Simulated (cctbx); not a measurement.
# Structure factors of Bi₂Te₃: free atoms against the crystal

Bi₂Te₃ (space group R3̄m, No. 166), a = 4.439 Å and c = 31.791 Å. Static structure factors of the conventional cell, from a PBE density from GPAW (a 450 eV cutoff and 6 × 6 × 6 k-points), are set against those of free spherical atoms at the same places. The cell and the atoms were relaxed with PBE first. The right panel gives the relative changes of the structure factors for X-rays and for electrons, without the weakest reflections.

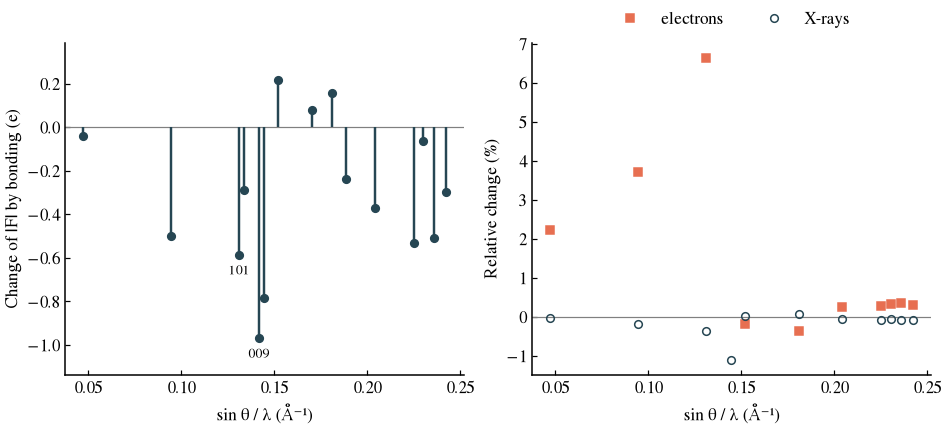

Among the reflections shown the largest change is on 009: |F| goes from 10.83 to 9.86 e, a change of −8.9 %. Electrons feel the nuclei and the electrons together, and at low angles the two nearly cancel, so the same change of density weighs more: for electrons the structure factor of 101 changes by 6.6 %, for X-rays by −0.4 %.

```
reflection   d (Å)  free atoms (e)  crystal (e)  change (e)
       003  10.597          134.50       134.45      −0.041
       006   5.298          279.84       279.34      −0.501
       101   3.816          165.00       164.41      −0.586
    1 0 −2   3.736           17.19        16.91      −0.288
       009   3.532           10.83         9.86      −0.969
       104   3.461           70.79        70.01      −0.784
    1 0 −5   3.290          819.02       819.24       0.216
       107   2.934           37.10        37.18       0.079
```

Unless a measurement is named, the values are calculated.

Wall times in the study that this comes from, which may hold more runs than are used here (Bi2Te3), on shared hosts:

| program | run | level | atoms | k-mesh | cutoff | hardware | wall time |
| --- | --- | --- | --- | --- | --- | --- | --- |
| GPAW | SCF and density | PBE | 5 | 6×6×6 | 450 eV | 8 MPI ranks of Arm Neoverse N1 | 2.9 min |
| cctbx | structure factors | – | – | – | – | 1 thread of Arm Neoverse N1 | 0.63 s |

Each time is that of one step. Some steps read the files of earlier runs, which need not all be listed here.
